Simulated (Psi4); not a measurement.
Single-point calculation, with input and output: C2H7Si

The run: single-point calculation of C2H7Si, multiplicity 2, SMILES C[SiH]C. Method and program: MP2/def2-TZVP, UHF (Psi4 1.11).

The geometry comes from this level: PBE0-D4/def2-TZVP.

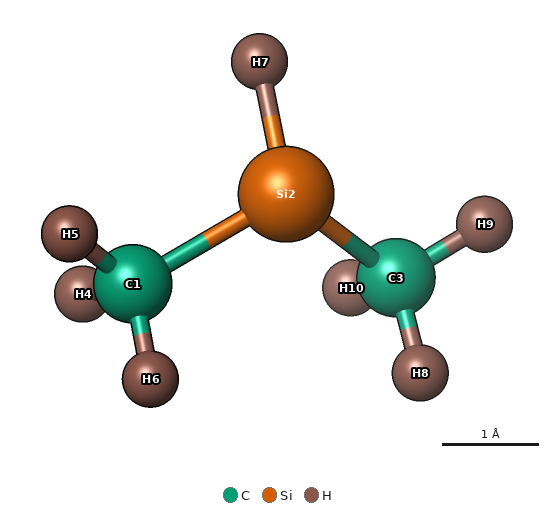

*The input geometry (ball-and-stick view, seen at a tilt; atoms are numbered from 1 in the order of the input).*

Bond lengths as drawn: C–H 1.09 to 1.10 Å, C–Si 1.88 Å and H–Si 1.49 Å.

### Input (c2h7si.inp)
```
memory 1600 mb

molecule geom {
  0 2
  C     -1.065300     0.729000    -0.876200
  Si     0.579500     0.676400     0.026300
  C      0.745000    -0.863300     1.086800
  H     -1.173700    -0.143700    -1.529000
  H     -1.145400     1.625300    -1.494500
  H     -1.899100     0.727900    -0.170400
  H      1.707100     0.752000    -0.952200
  H     -0.043500    -0.905000     1.841800
  H      1.708100    -0.884600     1.600600
  H      0.670300    -1.765000     0.469600
  units angstrom
  symmetry c1
}

set basis def2-TZVP
set reference uhf
set scf_type df
set num_frozen_docc 7
set guess modhuckel

e, wfn = energy("mp2", return_wfn=True)
```

Launch command:
```bash
psi4 -i c2h7si.inp -o c2h7si.out -n 1
```

### What the program printed
```
Psi4 1.11 release

   => Loading Basis Set <=

    Name: DEF2-TZVP
    Role: ORBITAL
    Keyword: BASIS

         ---------------------------------------------------------
                                   SCF
                              UHF Reference
                        1 Threads,   1525 MiB Core
         ---------------------------------------------------------

  ==> Geometry <==

    Molecular point group: c1
    Full point group: C1

    Geometry (in Angstrom), charge = 0, multiplicity = 2:

       Center              X                  Y                   Z               Mass
    ------------   -----------------  -----------------  -----------------  -----------------
         C           -1.271823779471     0.445859728197    -0.927478571302    12.000000000000
         SI           0.372976220529     0.393259728197    -0.024978571302    27.976926534650
         C            0.538476220529    -1.146440271803     1.035521428698    12.000000000000
         H           -1.380223779471    -0.426840271803    -1.580278571302     1.007825032230
         H           -1.351923779471     1.342159728197    -1.545778571302     1.007825032230
         H           -2.105623779471     0.444759728197    -0.221678571302     1.007825032230
         H            1.500576220529     0.468859728197    -1.003478571302     1.007825032230
         H           -0.250023779471    -1.188140271803     1.790521428698     1.007825032230
         H            1.501576220529    -1.167740271803     1.549321428698     1.007825032230
         H            0.463776220529    -2.048140271803     0.418321428698     1.007825032230

  Running in c1 symmetry.

  Rotational constants: A =      0.63577  B =      0.19919  C =      0.16459 [cm^-1]
  Rotational constants: A =  19059.79121  B =   5971.48363  C =   4934.15699 [MHz]
  Nuclear repulsion =  105.428084828156145

  Charge       = 0
  Multiplicity = 2
  Electrons    = 33
  Nalpha       = 17
  Nbeta        = 16

  ==> Algorithm <==

  SCF Algorithm Type is DF.
  DIIS enabled.
  MOM disabled.
  Fractional occupation disabled.
  Guess Type is MODHUCKEL.
  Energy threshold   = 1.00e-08
  Density threshold  = 1.00e-08
  Integral threshold = 1.00e-12

  ==> Primary Basis <==

  Basis Set: DEF2-TZVP
    Blend: DEF2-TZVP
    Number of shells: 63
    Number of basis functions: 141
    Number of Cartesian functions: 156
    Spherical Harmonics?: true
    Max angular momentum: 3

   => Loading Basis Set <=

    Name: (DEF2-TZVP AUX)
    Role: JKFIT
    Keyword: DF_BASIS_SCF

  ==> Integral Setup <==

  DFHelper Memory: AOs need 0.064 GiB; user supplied 1.118 GiB.
  SCF_SUBTYPE=INCORE selected. In-core MEM_DF algorithm will be used.
  Using in-core AOs.

  ==> MemDFJK: Density-Fitted J/K Matrices <==

    J tasked:                   Yes
    K tasked:                   Yes
    wK tasked:                   No
    Memory [MiB]:              1144
    Algorithm:                 Core
    Schwarz Cutoff:           1E-12
    Mask sparsity (%):       1.1871
    Fitting Condition:        1E-10

   => Auxiliary Basis Set <=

  Basis Set: (DEF2-TZVP AUX)
    Blend: DEF2-UNIVERSAL-JKFIT
    Number of shells: 130
    Number of basis functions: 404
    Number of Cartesian functions: 473
    Spherical Harmonics?: true
    Max angular momentum: 4

  Minimum eigenvalue in the overlap matrix is 9.0586213435E-04.
  Reciprocal condition number of the overlap matrix is 1.2451090623E-04.
    Using symmetric orthogonalization.

  ==> Pre-Iterations <==

   -------------------------------------------------------
    Irrep   Nso     Nmo     Nalpha   Nbeta   Ndocc  Nsocc
   -------------------------------------------------------
     A        141     141      17      16      16       1
   -------------------------------------------------------
    Total     141     141      17      16      16       1
   -------------------------------------------------------

  ==> Iterations <==

                           Total Energy        Delta E     RMS |[F,P]|

   @DF-UHF iter   1:  -367.72049388918737   -3.67720e+02   1.11184e-02 DIIS/ADIIS
   @DF-UHF iter   2:  -368.63303334646935   -9.12539e-01   3.38227e-03 DIIS/ADIIS
   @DF-UHF iter   3:  -368.74045747964703   -1.07424e-01   1.13000e-03 DIIS/ADIIS
   @DF-UHF iter   4:  -368.75635820963066   -1.59007e-02   2.15240e-04 DIIS/ADIIS
   @DF-UHF iter   5:  -368.75787886046180   -1.52065e-03   6.28712e-05 DIIS
   @DF-UHF iter   6:  -368.75801773776072   -1.38877e-04   2.16811e-05 DIIS
   @DF-UHF iter   7:  -368.75803783612963   -2.00984e-05   7.06238e-06 DIIS
   @DF-UHF iter   8:  -368.75804010142298   -2.26529e-06   2.14774e-06 DIIS
   @DF-UHF iter   9:  -368.75804029461335   -1.93190e-07   7.04873e-07 DIIS
   @DF-UHF iter  10:  -368.75804031381284   -1.91995e-08   2.71640e-07 DIIS
   @DF-UHF iter  11:  -368.75804031685976   -3.04692e-09   1.04111e-07 DIIS
   @DF-UHF iter  12:  -368.75804031736357   -5.03803e-10   3.74776e-08 DIIS
   @DF-UHF iter  13:  -368.75804031743087   -6.73026e-11   1.10131e-08 DIIS
   @DF-UHF iter  14:  -368.75804031743564   -4.77485e-12   4.43123e-09 DIIS
  Energy and wave function converged.

  ==> Post-Iterations <==

   @Spin Contamination Metric:   3.547596864E-03
   @S^2 Expected:                7.500000000E-01
   @S^2 Observed:                7.535475969E-01
   @S   Expected:                5.000000000E-01
   @S   Observed:                5.000000000E-01

    Orbital Energies [Eh]
    ---------------------

    Alpha Occupied:

       1A    -68.762396     2A    -11.206411     3A    -11.206402
       4A     -6.113195     5A     -4.226211     6A     -4.216372
       7A     -4.216196     8A     -0.960770     9A     -0.930165
      10A     -0.660705    11A     -0.570824    12A     -0.568404
      13A     -0.549732    14A     -0.548574    15A     -0.454070
      16A     -0.444470    17A     -0.307242

    Alpha Virtual:

      18A      0.129767    19A      0.129982    20A      0.167558
      21A      0.191351    22A      0.207608    23A      0.225789
      24A      0.228361    25A      0.237948    26A      0.242400
      27A      0.294004    28A      0.308080    29A      0.318906
      30A      0.323174    31A      0.332842    32A      0.341301
      33A      0.381335    34A      0.407083    35A      0.438570
      36A      0.443800    37A      0.448386    38A      0.480341
      39A      0.521609    40A      0.559885    41A      0.577422
      42A      0.611711    43A      0.643222    44A      0.644213
      45A      0.667444    46A      0.682300    47A      0.756195
      48A      0.765351    49A      0.785625    50A      0.843913
      51A      0.921984    52A      0.948833    53A      0.993881
      54A      1.060350    55A      1.071741    56A      1.101430
      57A      1.127567    58A      1.165663    59A      1.177646
      60A      1.189943    61A      1.243047    62A      1.289680
      63A      1.294951    64A      1.331032    65A      1.371202
      66A      1.393271    67A      1.429934    68A      1.507249
      69A      1.549411    70A      1.574654    71A      1.597163
      72A      1.613119    73A      1.632378    74A      1.732023
      75A      1.755175    76A      1.806628    77A      1.807301
      78A      1.815281    79A      1.839496    80A      1.865630
      81A      1.881226    82A      1.898800    83A      1.906522
      84A      2.127730    85A      2.152783    86A      2.178237
      87A      2.184782    88A      2.283359    89A      2.283921
      90A      2.307339    91A      2.316948    92A      2.387123
      93A      2.401602    94A      2.515189    95A      2.549704
      96A      2.610788    97A      2.670512    98A      2.670885
      99A      2.683183   100A      2.689689   101A      2.723107
     102A      2.726418   103A      2.846588   104A      2.873394
     105A      2.884265   106A      2.892721   107A      2.901342
     108A      2.998954   109A      3.113367   110A      3.163460
     111A      3.194281   112A      3.432139   113A      3.440507
     114A      3.501294   115A      3.518266   116A      3.577410
     117A      3.597901   118A      3.607344   119A      3.650196
     120A      3.669953   121A      3.682886   122A      3.697038
     123A      3.758233   124A      3.872351   125A      3.885368
     126A      3.915432   127A      3.919461   128A      3.929131
     129A      3.983451   130A      4.602995   131A      4.609772
     132A      4.620656   133A      4.639181   134A      4.739896
     135A      4.755934   136A      6.692670   137A      6.914662
     138A      7.141030   139A     11.773124   140A     23.278483
     141A     23.308787

    Beta Occupied:

       1A    -68.756220     2A    -11.205754     3A    -11.205743
       4A     -6.104661     5A     -4.212433     6A     -4.212194
       7A     -4.203464     8A     -0.953381     9A     -0.926951
      10A     -0.622874    11A     -0.567100    12A     -0.557742
      13A     -0.547308    14A     -0.543252    15A     -0.445673
      16A     -0.436983

    Beta Virtual:

      17A      0.072889    18A      0.135691    19A      0.139483
      20A      0.181631    21A      0.196963    22A      0.223918
      23A      0.229980    24A      0.234437    25A      0.243295
      26A      0.253401    27A      0.300721    28A      0.321157
      29A      0.325844    30A      0.345862    31A      0.356792
      32A      0.362399    33A      0.386107    34A      0.420363
      35A      0.445705    36A      0.448334    37A      0.483748
      38A      0.504070    39A      0.530503    40A      0.574670
      41A      0.580028    42A      0.630677    43A      0.645257
      44A      0.651118    45A      0.673007    46A      0.691646
      47A      0.761657    48A      0.774342    49A      0.794823
      50A      0.848159    51A      0.927255    52A      0.955844
      53A      1.010507    54A      1.067248    55A      1.081293
      56A      1.108644    57A      1.133735    58A      1.173593
      59A      1.182089    60A      1.191743    61A      1.261850
      62A      1.304055    63A      1.308719    64A      1.354675
      65A      1.385754    66A      1.409456    67A      1.457084
      68A      1.513171    69A      1.566359    70A      1.585258
      71A      1.609841    72A      1.634372    73A      1.640477
      74A      1.734757    75A      1.755817    76A      1.808235
      77A      1.808533    78A      1.825277    79A      1.841372
      80A      1.869023    81A      1.882794    82A      1.901575
      83A      1.912747    84A      2.131693    85A      2.154924
      86A      2.181727    87A      2.191035    88A      2.285340
      89A      2.288195    90A      2.308575    91A      2.318131
      92A      2.389065    93A      2.403560    94A      2.517243
      95A      2.552748    96A      2.614228    97A      2.671779
      98A      2.672302    99A      2.684199   100A      2.692956
     101A      2.726009   102A      2.729797   103A      2.848488
     104A      2.874530   105A      2.885606   106A      2.893716
     107A      2.902720   108A      3.001612   109A      3.116113
     110A      3.164605   111A      3.195732   112A      3.433212
     113A      3.441452   114A      3.502539   115A      3.519435
     116A      3.578992   117A      3.599127   118A      3.608361
     119A      3.651245   120A      3.670566   121A      3.684640
     122A      3.698465   123A      3.759205   124A      3.873329
     125A      3.886422   126A      3.916360   127A      3.920550
     128A      3.930016   129A      3.984367   130A      4.604344
     131A      4.610861   132A      4.621169   133A      4.639588
     134A      4.740544   135A      4.756536   136A      6.711361
     137A      6.920416   138A      7.144705   139A     11.782532
     140A     23.279056   141A     23.309359

    Final Occupation by Irrep:
              A
    DOCC [    16 ]
    SOCC [     1 ]
    NA   [    17 ]
    NB   [    16 ]

  @DF-UHF Final Energy:  -368.75804031743564

   => Energetics <=

    Nuclear Repulsion Energy =            105.4280848281561447
    One-Electron Energy =                -716.9283759983778737
    Two-Electron Energy =                 242.7422508527861282
    Total Energy =                       -368.7580403174356434

  UHF NO Occupations:
  HONO-2 :   15  A 1.9998555
  HONO-1 :   16  A 1.9986244
  HONO-0 :   17  A 1.0000000
  LUNO+0 :   18  A 0.0013756
  LUNO+1 :   19  A 0.0001445
  LUNO+2 :   20  A 0.0001408
  LUNO+3 :   21  A 0.0000670

Computation Completed

Properties will be evaluated at   0.000000,   0.000000,   0.000000 [a0]

Properties computed using the SCF density matrix

 Multipole Moments:

 ------------------------------------------------------------------------------------
     Multipole            Electronic (a.u.)      Nuclear  (a.u.)        Total (a.u.)
 ------------------------------------------------------------------------------------

 L = 1.  Multiply by 2.5417464519 to convert [e a0] to [Debye]
 Dipole X            :          1.2894212           -1.5123189           -0.2228977
 Dipole Y            :          2.1898488           -2.4054871           -0.2156383
 Dipole Z            :          0.5871019           -0.5565108            0.0305911
 Magnitude           :                                                    0.3116394

 ------------------------------------------------------------------------------------

	total time  =          1 seconds =       0.02 minutes

  //>>>>>>>>>>>>>>>>>>>>>>>>>>>>>>>>>>>//
  //               DFMP2               //
  //<<<<<<<<<<<<<<<<<<<<<<<<<<<<<<<<<<<//

   => Loading Basis Set <=

    Name: (DEF2-TZVP AUX)
    Role: RIFIT
    Keyword: DF_BASIS_MP2

	 --------------------------------------------------------
	                          DF-MP2
	      2nd-Order Density-Fitted Moller-Plesset Theory
	              UMP2 Wavefunction,   1 Threads

	 --------------------------------------------------------

	 --------------------------------------------------------
	                 NBF =   141, NAUX =   370
	 --------------------------------------------------------
	   CLASS    FOCC     OCC    AOCC    AVIR     VIR    FVIR
	   ALPHA       7      17      10     124     124       0
	    BETA       7      16       9     125     125       0
	 --------------------------------------------------------

	-----------------------------------------------------------
	 ==================> DF-MP2 Energies <====================
	-----------------------------------------------------------
	 Reference Energy          =    -368.7580403174356434 [Eh]
	 Singles Energy            =      -0.0000000000000000 [Eh]
	 Same-Spin Energy          =      -0.0935069729845201 [Eh]
	 Opposite-Spin Energy      =      -0.3526808645676256 [Eh]
	 Correlation Energy        =      -0.4461878375521457 [Eh]
	 Total Energy              =    -369.2042281549877885 [Eh]
	-----------------------------------------------------------
	 ================> DF-SCS-MP2 Energies <==================
	-----------------------------------------------------------
	 SCS Same-Spin Scale       =       0.3333333333333333 [-]
	 SCS Opposite-Spin Scale   =       1.2000000000000000 [-]
	 SCS Same-Spin Energy      =      -0.0311689909948400 [Eh]
	 SCS Opposite-Spin Energy  =      -0.4232170374811507 [Eh]
	 SCS Correlation Energy    =      -0.4543860284759907 [Eh]
	 SCS Total Energy          =    -369.2124263459116378 [Eh]
	-----------------------------------------------------------

	total time  =          1 seconds =       0.02 minutes

    Psi4 run time: 0:00:01.49
```

### Key numbers

- outcome: converged
- total energy: −369.204228 hartree
- SCF energy: −368.758040 hartree
- MP2 energy: −369.204228 hartree
- correlation energy: −0.446188 hartree
- basis functions: 141
- ⟨S²⟩: 0.754
- hardware: 1 thread of Intel Xeon (Granite Rapids), 16 GiB of memory available, shared host
- wall time: 2.2 s
- peak memory: 0.26 GiB
